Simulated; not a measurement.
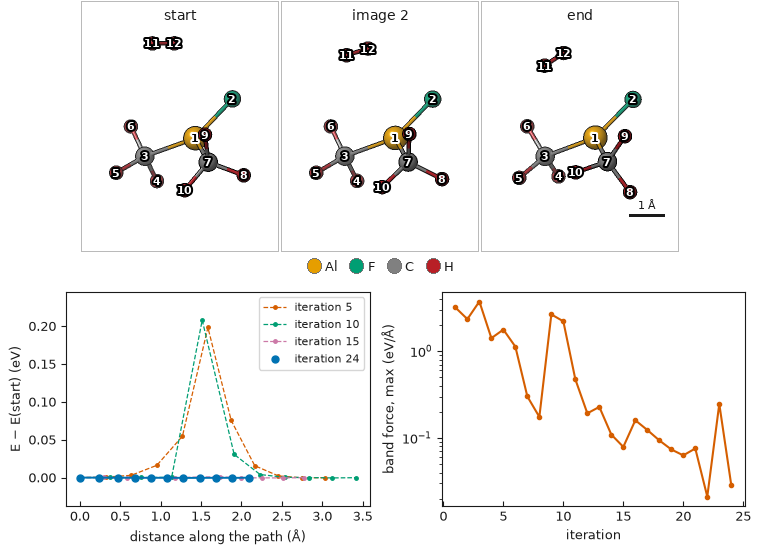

NEB run on C2H8AlF, made up at the start of C2H6AlF and H$_{2}$. Images are numbered from 0 (start) to 10 (end). The plot follows the band through its iterations. Style: ball-and-stick. Shown from a free direction.

Method: RKS PBE0/6-31G*. Set-up: 9 movable images; climbing image; force threshold 0.05 eV/Å; iteration limit 60; starting path through a guess of the saddle point.

> Did the band converge, and can the barrier be trusted?

The run is converged, with reservations. The band converged in 24 iterations. The largest component of the band force went from 3.2 to 0.029 eV/Å. The climbing image converged on the top of the path. Its vibrational analysis gives no imaginary modes over 30i cm⁻¹, so it isn't confirmed as a transition state. So low a barrier is close to what the force threshold can resolve. The first iteration put the highest image at 1.861 eV. The two ends have the same energy, and the highest point, image 2, lies 0.000 eV above the start.

Limits of the set-up: the start holds two separate molecules, 2.6 Å apart at their closest, whose relative position is a soft coordinate and is computed without a dispersion correction.

The run took 12 min on 1 thread of Arm Neoverse V1 (shared host), peak memory 0.17 GiB.
